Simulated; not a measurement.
# Scatterers in a linear Rh chain, part 2 of 5

Which defect blocks the current most, and in which spin?

DFT PBE, plane waves, PAW; relaxation of a chain's period (the session's first sound run).

So far, absolute moment (μB): step 2 (relaxing the period) 0.362.

**3. Bands of the perfect wire**

This step: DFT PBE, plane waves, PAW; channels and complex bands of a perfect chain.

At the relaxed period the Bloch states of the perfect chain are found at each energy: those that move forward count the open channels, and those that decay describe how a disturbance dies away inside the wire itself. An energy step of 0.035 eV is under the 0.039 eV that the program asks for its thermal average at 300 K.

input.yaml reads:

```yaml
crystal:
  lattice:
    - [7.5, 0.0, 0.0]
    - [0.0, 7.5, 0.0]
    - [0.0, 0.0, 2.2441243529]
  atoms:
    - { symbol: Rh, position: [0.5, 0.5, 0.0], spin: 0.27 }
magnetization:
  spin_polarized: true
kpoints:
  mp_grid: { grid: [1, 1, 36] }
scf:
  occupations: { method: fermi_dirac, width: 0.05 }
hamiltonian:
  xc: pbe
output:
  transmission:
    e_range: [-2, 2]
    de: 0.035
    kmesh: [1, 1]
    reduced_basis: true
    leads: [[0, 0]]
```

The run is started by

```bash
> dft run input.yaml --threads 4 --pin off --max-ram 8192MiB --backend cpu --events-out ev --progress --plain --runs-dir out
```

Numbers of over 12 decimals in the logs are rounded to 6 here.

The log of the run:

```text
[...]
Crystal: 1 atoms, lattice volume = 126.232 Å³
Basis set: ecut = 420 eV, 2463 PW (Γ)
Bands: 13, of which v1, the nominal top of the filled ones, is band 9 counted from 1 (8 counted from 0)
Symmetry: 16 space group operations
[...]
k-points: 19 of 36
[...]
Starting moments: Σ|m| = 0.27 μB on 1 of 1 site
[...]
SCF iter  11: F=-6399.676468 eV  HF=-6399.676468 eV  |F-HF|=1.09e-11  |Δ(HF+E_count)|=  6.64e-11  Δρ=6.53e-8 (↑3.79e-8 ↓6.53e-8)  dr2=1.14e-11  dr2_m=1.20e-12  M=0.196 μB ∫|m|=0.201 μB  ethr=1.00e-12  ⟨swp⟩=1.1  Hψ=1494  notcnv=0
SCF 1 converged in 11 iterations: F = -6399.676468 eV  dr2 = 1.14e-11
[...]
transmission: 6 of 36 steps passed
transmission: 9 of 36 steps passed
[...]
transmission: 36 of 36 steps passed
SCF converged after 11 iterations
Magnetization: 0.1961 μB (8.5981 up, 8.4019 down)
Absolute magnetization: 0.1971 μB (∫|ρ↑−ρ↓|, with the PAW one-centre terms)
[...]
Per-site moments (μB) at R_I (Å): [(0.148513, 0.925701)]
Free energy (F): -6399.676468 eV
[...]
Internal energy: -6399.653705 eV  (E = F + TS)
E sigma→0 (E₀):  -6399.665087 eV
Entropy (-TS):   -0.022763 eV (-22.763 meV/atom)
Fermi energy:    -2.327517 eV
[...]
--- Band table (eV; the first three rows and the last of 38) ---
  k-point 0 ↑: bands = [... 5 lower, -3.7906, -3.7859, -3.3673, -1.0080, -1.0080, 0.8611, 0.8611, 2.6590]
  k-point 1 ↑: bands = [... 5 lower, -3.7817, -3.7771, -3.3475, -1.1098, -1.1098, 0.9420, 0.9420, 2.6814]
  k-point 2 ↑: bands = [... 5 lower, -3.7552, -3.7507, -3.2881, -1.3753, -1.3753, 1.1478, 1.1478, 2.7484]
  k-point 18 ↓: bands = [... 5 lower, -6.2967, -2.3022, -2.3000, -1.1278, 3.7713, 7.8485, 8.4529, 8.4529]
--- Transmission ---
  basis      : 497 plane waves across, 3 finite elements along
  points     : 1, standing for a mesh of 1 x 1
  filling    : by the input's occupations and mesh, since the crystals that have channels conduct as metals do. If one of these is a semiconductor, that mesh has misplaced its level
  energies   : 115 from -2.000000 to 1.990000 eV about the Fermi level, 0.035000 eV apart; the leads are filled to 0.000000 eV, and channels, transmission and decay are at -0.005000 eV
  crystal 0  : Rh1, at the sites [0, 0], period 2.2441 Å: whole cells are its period
    offset         : up to 0.0000 Å between an atom of the period and one for which it stands
    filled         : 9.6 meV over the level at which it is neutral
    channels       : 4.000000e0 up, 6.000000e0 down
    conductance    : 6.5240e14 S/m² at 300 K; may be off by some 0.0 % by where its bands' edges are placed, 1.4 % from the distance to neutral
```

The job ended after 12 s (4 threads of Intel Xeon Platinum 8375C at 2.90GHz (Ice Lake), shared host; peak memory 0.49 GiB; 40 s of CPU time).

Reading the cycles: dr2 is the Hartree energy of the density residual (eV), the measure of convergence; HF is the Harris–Foulkes estimate of the energy, which meets the free energy F at convergence.

This step gave:

* energy at zero smearing: -6399.6651 eV
* total moment: 0.1961 μB
* absolute moment: 0.1971 μB
* channels at the energy nearest the Fermi level, spin up: 4
* channels at the energy nearest the Fermi level, spin down: 6
* conductance of the lead as this run defines it: 4.736 G₀
* band gap: 0 eV

Open channels of the lead against energy, zero at the Fermi level:

```csv
energy (eV),spin up,spin down
-2.0000,3,3
-1.7550,3,3
-1.5100,3,3
-1.2650,5,5
-0.9850,6,5
-0.7400,6,6
-0.4950,6,6
-0.2500,6,6
-0.0050,4,6
0.2400,4,4
0.4850,4,4
0.7650,4,4
1.0100,4,4
1.2550,3,3
1.5000,1,1
1.7450,1,1
```

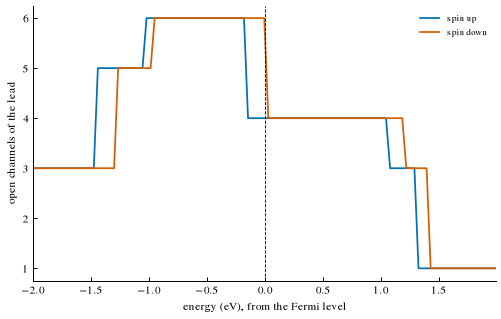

Open channels of the lead, plotted against energy.

Spin up; the slowest values at each energy, most degenerate partners merged, listed up to 1.5 1/Å. Table of Im kz of the slowest decaying states by energy, zero at the Fermi level:

```csv
energy (eV),decay 1 (Å⁻¹),decay 2 (Å⁻¹),decay 3 (Å⁻¹),decay 4 (Å⁻¹)
-2.000,0.544,0.577,0.581,1.34
-1.510,0.178,0.187,0.380,1.29
-0.985,1.24,1.27,1.41,-
-0.495,1.19,1.22,1.36,-
-0.005,0.282,0.283,1.14,1.16
0.485,0.540,0.540,1.08,1.10
1.010,0.684,0.685,1.02,1.04
1.500,0.0973,0.245,0.776,0.776
```

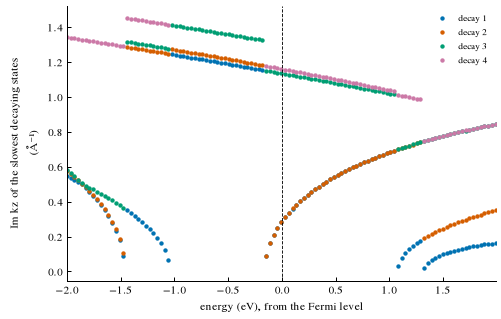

Im kz of the slowest decaying states against energy.

Spin down; the slowest values at each energy, most degenerate partners merged, listed up to 1.5 1/Å. Table of Im kz of the slowest decaying states by energy, zero at the Fermi level:

```csv
energy (eV),decay 1 (Å⁻¹),decay 2 (Å⁻¹),decay 3 (Å⁻¹),decay 4 (Å⁻¹)
-2.0000,0.565,0.648,0.653,1.34
-1.7550,0.494,0.532,0.538,1.32
-1.5100,0.369,0.377,0.410,1.30
-1.2650,0.304,1.27,1.30,1.44
-0.9850,0.0789,1.24,1.27,1.41
-0.7400,1.22,1.24,1.39,-
-0.4950,1.19,1.22,1.36,-
-0.2500,1.17,1.19,1.34,-
-0.0050,1.14,1.16,1.31,1.49
0.2400,0.326,0.327,1.11,1.13
0.4850,0.463,0.463,1.08,1.10
0.7650,0.567,0.568,1.05,1.07
1.0100,0.636,0.637,1.02,1.04
1.2550,0.0892,0.693,0.693,0.994
1.5000,0.0694,0.206,0.740,0.740
1.7450,0.126,0.275,0.780,0.780
```

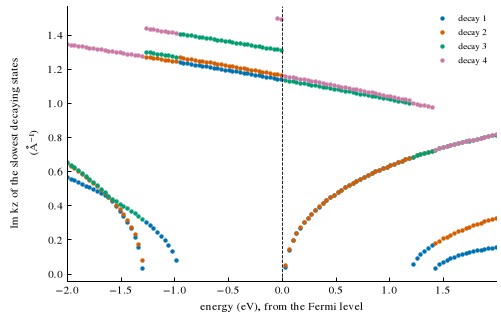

Im kz of the slowest decaying states, plotted against energy.

Site moment by atom:

```csv
atom,site moment (μB)
Rh1,0.149
```

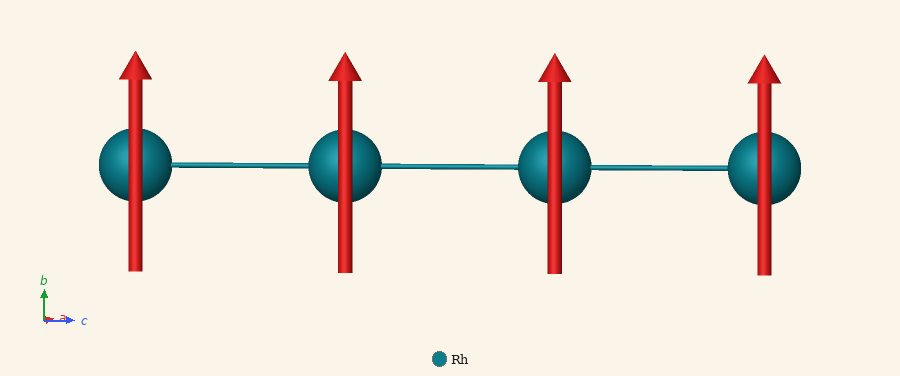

Site moment as arrows, the longest 0.149 μB. Up and down stand for the sign. Arrows give size and sign along the axis of quantisation, drawn up and down the page. 1×1×3 cells are drawn. Some periodic images of atoms are drawn too.

By hand: the program gives 6.5240 × 10^14 S/m² over the cell's cross-section of 56.25 Å² = 5.625 × 10^-19 m², so one cell conducts 3.670 × 10^-4 S. Divided by G0 = 2e²/h = 7.748 × 10^-5 S this is 4.74 G0, a resistance of 2.72 kΩ.

At the computed energy nearest the Fermi level there are 4 spin-up and 6 spin-down channels, and the thermal average gives 4.74 G₀. The absolute moment is 0.20 μB here against 0.36 μB at the end of the relaxation, so the two runs did not end in the same magnetic state.

**4. Relaxation of the scattering region**

This step: DFT PBE, plane waves, PAW; relaxation of a junction in a chain, ends held.

System of this step: linear Rh chain, HH set into the chain. The cell holds 14 atoms: 12 Rh and 2 H. Cell: a = 7.500 Å, b = 7.500 Å, c = 28.425 Å, α = 90.0°, β = 90.0°, γ = 90.0°. Regions: held atoms, 7 atoms (7 Rh); free atoms, 7 atoms (5 Rh and 2 H). Vacuum lies along a and b. The structure's axis is c.

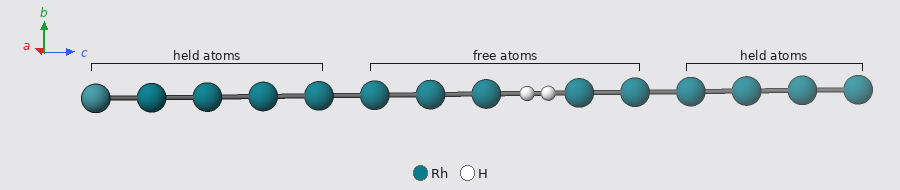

The cell of this step (rhodium blue, hydrogen white). Some periodic images of atoms are drawn too.

7 atoms at the defect are free to relax, while 7 stay where the perfect chain has them, so that the ends still repeat as a lead.

input.yaml reads:

```yaml
crystal:
  lattice:
    - [7.5, 0.0, 0.0]
    - [0.0, 7.5, 0.0]
    - [0.0, 0.0, 28.4252922343]
  atoms:
    - { symbol: Rh, position: [0.5, 0.5, 0.0], spin: 0.27 }
    - { symbol: Rh, position: [0.5, 0.5, 0.078948154], spin: 0.27 }
    - { symbol: Rh, position: [0.5, 0.5, 0.157896308], spin: 0.27 }
    - { symbol: Rh, position: [0.5, 0.5, 0.236844462], spin: 0.27 }
    - { symbol: Rh, position: [0.5, 0.5, 0.315792617], spin: 0.27 }
    - { symbol: Rh, position: [0.5, 0.5, 0.394740771], spin: 0.27 }
    - { symbol: Rh, position: [0.5, 0.5, 0.473688925], spin: 0.27 }
    - { symbol: Rh, position: [0.5, 0.5, 0.605259229], spin: 0.27 }
    - { symbol: Rh, position: [0.5, 0.5, 0.684207383], spin: 0.27 }
    - { symbol: Rh, position: [0.5, 0.5, 0.763155538], spin: 0.27 }
    - { symbol: Rh, position: [0.5, 0.5, 0.842103692], spin: 0.27 }
    - { symbol: Rh, position: [0.5, 0.5, 0.921051846], spin: 0.27 }
    - { symbol: H, position: [0.5, 0.5, 0.531507152] }
    - { symbol: H, position: [0.5, 0.5, 0.561410099] }
magnetization:
  spin_polarized: true
kpoints:
  mp_grid: { grid: [1, 1, 3] }
scf:
  occupations: { method: fermi_dirac, width: 0.05 }
hamiltonian:
  xc: pbe
relax:
  constraints: [{ sites: [0, 1, 2, 3, 9, 10, 11] }]
  f_tol: 0.03
  max_steps: 40
```

The log of the run:

```text
[...]
Crystal: 14 atoms, lattice volume = 1598.923 Å³
Basis set: ecut = 420 eV, 31295 PW (Γ), exchange–correlation on 108×108×384 points (8 copies of the dense FFT grid, shifted against one another)
Bands: 126, of which v1, the nominal top of the filled ones, is band 103 counted from 1 (102 counted from 0)
Symmetry: 8 space group operations
[...]
k-points: 2 of 3 (time reversal used)
[...]
Starting moments: Σ|m| = 3.24 μB on 12 of 14 sites
[...]
SCF iter  27: F=-76824.282999 eV  HF=-76824.283000 eV  |F-HF|=6.88e-7  |Δ(HF+E_count)|=   7.19e-7  Δρ=3.92e-6 (↑2.88e-6 ↓3.92e-6)  dr2=8.62e-7  dr2_m=9.45e-8  M=2.964 μB ∫|m|=3.327 μB  ethr=1.14e-9  ⟨swp⟩=3.5  Hψ=1391  notcnv=0
[...]
SCF 1 converged in 27 iterations: F = -76824.282999 eV  dr2 = 8.62e-7
[...]
relax step   1: F+E_penalty+E_count = -76824.28299927 eV  Δ(F+E_penalty+E_count) = +0.000e0 eV  max|allowed force component| = 1.069e1 eV/Å  Δτ_max = 0.0000 Å  (27 SCF iters, dr2 threshold 2.25e-5 eV, accepted)
[...]
Starting moments: Σ|m| = 3.24 μB on 12 of 14 sites; this step starts from the density that it was given
[...]
SCF iter  15: F=-76825.788693 eV  HF=-76825.788696 eV  |F-HF|=3.32e-6  |Δ(HF+E_count)|=   5.46e-7  Δρ=6.12e-6 (↑2.46e-6 ↓6.12e-6)  dr2=3.60e-6  dr2_m=1.25e-7  M=2.989 μB ∫|m|=3.157 μB  ethr=9.00e-9  ⟨swp⟩=2.0  Hψ=1140  notcnv=0
SCF 2 converged in 15 iterations: F = -76825.788693 eV  dr2 = 3.60e-6
[...]
relax step   2: F+E_penalty+E_count = -76825.78869275 eV  Δ(F+E_penalty+E_count) = -1.506e0 eV  max|allowed force component| = 4.488e0 eV/Å  Δτ_max = 0.1895 Å  (15 SCF iters, dr2 threshold 1.00e-4 eV, accepted)
SCF iter   1: F=—  HF=-76826.282173 eV  |F-HF|=—  |Δ(HF+E_count)|=         —  Δρ=4.04e-3 (↑4.04e-3 ↓3.79e-3)  dr2=4.68e-1  dr2_m=2.41e-2  M=2.991 μB ∫|m|=3.133 μB  β_m=0.30  ethr=1.09e-3  ⟨swp⟩=4.0  Hψ=1314  notcnv=0  defer=22
[...]
SCF iter  10: F=-76826.245215 eV  HF=-76826.245228 eV  |F-HF|=1.40e-5  |Δ(HF+E_count)|=   8.04e-7  Δρ=1.19e-5 (↑6.04e-6 ↓1.19e-5)  dr2=1.52e-5  dr2_m=5.17e-7  M=2.973 μB ∫|m|=3.084 μB  ethr=7.36e-9  ⟨swp⟩=1.5  Hψ=1317  notcnv=0
SCF 3 converged in 10 iterations: F = -76826.245215 eV  dr2 = 1.52e-5
[...]
relax step   3: F+E_penalty+E_count = -76826.24521450 eV  Δ(F+E_penalty+E_count) = -4.565e-1 eV  max|allowed force component| = 7.252e-1 eV/Å  Δτ_max = 0.1201 Å  (10 SCF iters, dr2 threshold 1.00e-4 eV, accepted)
[...]
relax step   4: F+E_penalty+E_count = -76826.19896844 eV  Δ(F+E_penalty+E_count) = +4.625e-2 eV  max|allowed force component| = 8.532e-1 eV/Å  Δτ_max = 0.1085 Å  (11 SCF iters, dr2 threshold 3.29e-5 eV, rejected (line search))
[...]
relax step   5: F+E_penalty+E_count = -76826.26910338 eV  Δ(F+E_penalty+E_count) = -2.389e-2 eV  max|allowed force component| = 1.174e-1 eV/Å  Δτ_max = 0.0485 Å  (13 SCF iters, accepted)
SCF iter   1: F=—  HF=-76826.270815 eV  |F-HF|=—  |Δ(HF+E_count)|=         —  Δρ=2.61e-4 (↑2.61e-4 ↓2.37e-4)  dr2=1.16e-3  dr2_m=4.83e-5  M=2.941 μB ∫|m|=3.054 μB  β_m=0.65  ethr=4.17e-6  ⟨swp⟩=2.2  Hψ=1066  notcnv=0  defer=22
[...]
SCF iter  12: F=-76826.269456 eV  HF=-76826.269456 eV  |F-HF|=4.19e-9  |Δ(HF+E_count)|=  4.95e-10  Δρ=2.67e-7 (↑1.46e-7 ↓2.67e-7)  dr2=4.71e-9  dr2_m=2.18e-10  M=2.949 μB ∫|m|=3.064 μB  ethr=2.20e-12  ⟨swp⟩=1.0  Hψ=1247  notcnv=0
SCF 6 converged in 12 iterations: F = -76826.269456 eV  dr2 = 4.71e-9
relax step   6: F+E_penalty+E_count = -76826.26945636 eV  Δ(F+E_penalty+E_count) = -3.530e-4 eV  max|allowed force component| = 2.743e-2 eV/Å  Δτ_max = 0.0080 Å  (12 SCF iters, accepted)
an SCF from ferrimagnetic starting moments (0.27, 0.27, -0.38, 0.27, 0.27, 0.27, 0.27, 0.27, 0.27, 0.27, 0.27, 0.34, 0.00, 0.00 Bohr magnetons, atom by atom) was not made, so that it is not known whether that order lies lower: the deck asks for what bars it, or types moments that do (magnetization.spin_polarized, in the input reference, names some of the keys), or the run goes by scf.lower_state_search: light, the default, which as a rule tries one only behind a close that has lost an order of both signs, or on which an open d or half-filled 4f shell of a PAW file has lost a moment that was set nearer to Hund's than to what is left; [rest of the remark cut]
SCF converged after 12 iterations
Magnetization: 2.9491 μB (104.4746 up, 101.5254 down)
Absolute magnetization: 3.0325 μB (∫|ρ↑−ρ↓|, with the PAW one-centre terms)
[...]
Per-site moments (μB) at R_I (Å): [(0.113401, 0.925701), (0.134844, 0.925701), (0.328567, 0.925701), (0.214663, 0.901463), (0.074464, 0.876834), (0.130756, 0.876834), (0.159990, 0.694558), (0.101632, 0.697492), (0.077552, 0.874701), (0.075465, 0.874701), (0.255866, 0.925701), (0.295248, 0.925701), (0.000130171, 0.338199), (0.000280488, 0.338199)]
Free energy (F): -76826.269456 eV
[...]
Internal energy: -76826.005754 eV  (E = F + TS)
E sigma→0 (E₀):  -76826.137605 eV
Entropy (-TS):   -0.263702 eV (-18.836 meV/atom)
Fermi energy:    -2.322321 eV
[...]
--- Forces (eV/Å), atoms counted from 1 ---
  atom   1  Rh     0.00000000     0.00000000     0.31689302
  atom   2  Rh     0.00000000     0.00000000    -0.45180324
  atom   3  Rh     0.00000000     0.00000000    -0.79316970
  atom   4  Rh     0.00000000     0.00000000    -0.30834984
  atom   5  Rh    -0.00000000     0.00000000    -0.00249690
  atom   6  Rh    -0.00000000     0.00000000     0.02363568
  atom   7  Rh     0.00000000     0.00000000    -0.02743394
  atom   8  Rh     0.00000000     0.00000000     0.00081524
  atom   9  Rh    -0.00000000     0.00000000    -0.01216391
  atom  10  Rh     0.00000000     0.00000000     0.75765762
  atom  11  Rh    -0.00000000     0.00000000    -0.34037464
  atom  12  Rh     0.00000000     0.00000000     0.83310971
  atom  13  H      0.00000000     0.00000000     0.00299117
  atom  14  H     -0.00000000     0.00000000     0.00066802
  max |Σ_I F_I| component: 2.17e-5 eV/Å
--- Relaxed structure (6 steps of the walk, 5 accepted, 0 SCFs on fresh bases) ---
  F+E_penalty+E_count = -76826.26945636 eV   max|allowed force component| = 2.743e-2 eV/Å
  atoms:
    - { symbol: Rh, position: [0.5, 0.5, 0.0] }
    - { symbol: Rh, position: [0.5, 0.5, 0.078948] }
    - { symbol: Rh, position: [0.5, 0.5, 0.157896] }
    - { symbol: Rh, position: [0.5, 0.5, 0.236844] }
    - { symbol: Rh, position: [0.5, 0.5, 0.313725] }
    - { symbol: Rh, position: [0.5, 0.5, 0.388506] }
    - { symbol: Rh, position: [0.5, 0.5, 0.464944] }
    - { symbol: Rh, position: [0.5, 0.5, 0.612507] }
    - { symbol: Rh, position: [0.5, 0.5, 0.688557] }
    - { symbol: Rh, position: [0.5, 0.5, 0.763156] }
    - { symbol: Rh, position: [0.5, 0.5, 0.842104] }
    - { symbol: Rh, position: [0.5, 0.5, 0.921052] }
    - { symbol: H, position: [0.5, 0.5, 0.524179] }
    - { symbol: H, position: [0.5, 0.5, 0.553022] }
```

The job ended after 2.6 min (4 threads; peak memory 3.3 GiB).

Step by step:

```csv
step,energy less that of the first step (eV),largest force component (eV/Å)
1,0.0000,10.6879
2,-1.5057,4.4881
3,-1.9622,0.7252
4,-1.9160,0.8532
5,-1.9861,0.1174
6,-1.9865,0.0274
```

Relaxation step 4 was tried and not accepted.

Forces are held to the 8 operations that the run works with; a distortion that breaks them can't arise in this run.

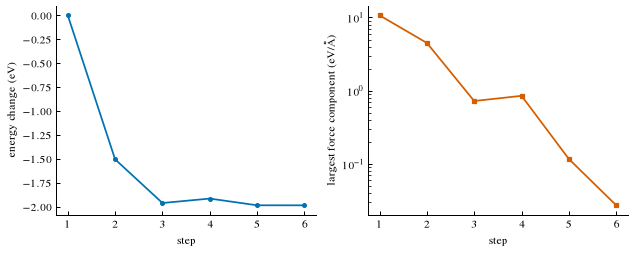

Energy and largest force along the relaxation.

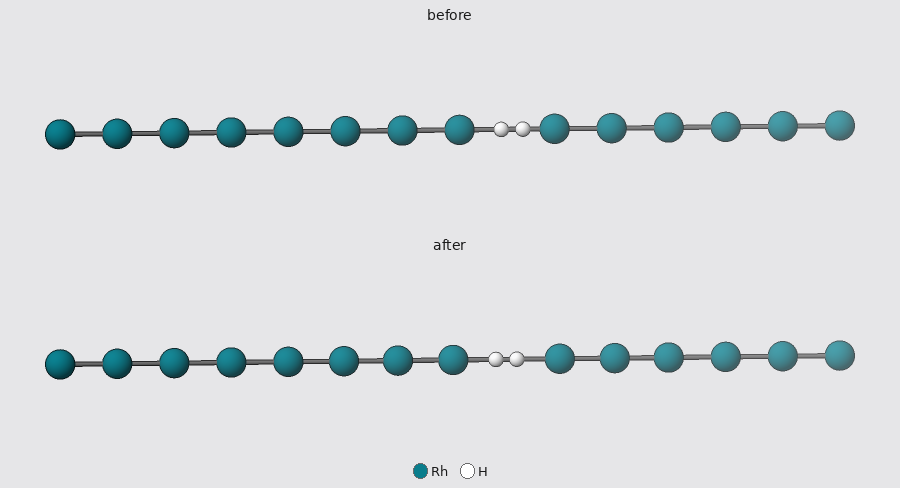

The structure before and after the relaxation, drawn at the same scale.

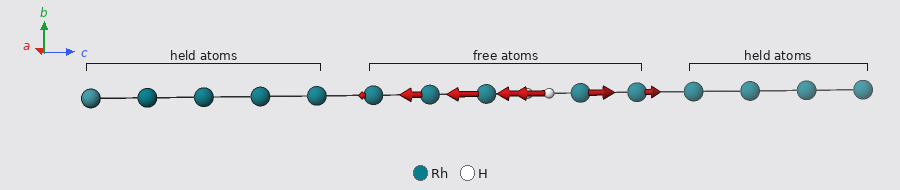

Displacements in the relaxation, exaggerated; the longest in the cell stands for 0.25 Å. Some periodic images of atoms are drawn too.

The atoms that moved most (Å):

```csv
atom,dx,dy,dz,length
Rh7,0.000,0.000,-0.249,0.249
H14,0.000,0.000,-0.238,0.238
H13,0.000,0.000,-0.208,0.208
Rh8,0.000,0.000,0.206,0.206
Rh6,0.000,0.000,-0.177,0.177
Rh9,0.000,0.000,0.124,0.124
Rh5,0.000,0.000,-0.059,0.059
```

Numbers from this step:

```yaml
energy_at_zero_smearing: -76826.1376 eV
total_moment: 2.949 μB
absolute_moment: 3.032 μB
```

Site moment by atom:

```csv
atom,site moment (μB)
Rh1,0.113
Rh2,0.135
Rh3,0.329
Rh4,0.215
Rh5,0.074
Rh6,0.131
Rh7,0.160
Rh8,0.102
Rh9,0.078
Rh10,0.075
Rh11,0.256
Rh12,0.295
H13,0.000
H14,0.000
```

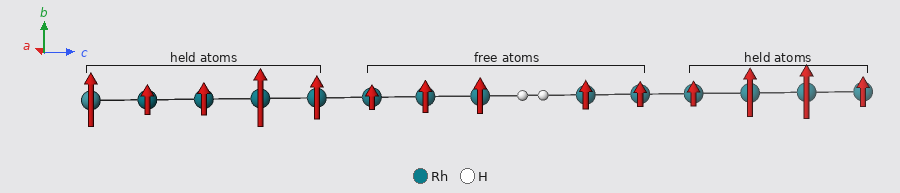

Site moment as arrows, the longest 0.329 μB. Up and down stand for the sign. Arrows give size and sign along the axis of quantisation, drawn up and down the page. Each arrow also spans its atom, so small moments look longer than they are. Some periodic images of atoms are drawn too.

The largest force component on a free atom ends at 0.027 eV/Å, under the limit of 0.03. The first H ends nearest to Rh at 1.68 Å.

[end of part 2 of 5]

[Logs are printed without paths, hosts, clocks, repeated set-up lines and the standing remarks that a program may print on its own settings, such as how far it seeks lower states.]

[Hosts, paths, dates, database ids (printed as entryN), source tags and the programs' standing remarks are cut or masked in the printed files.]
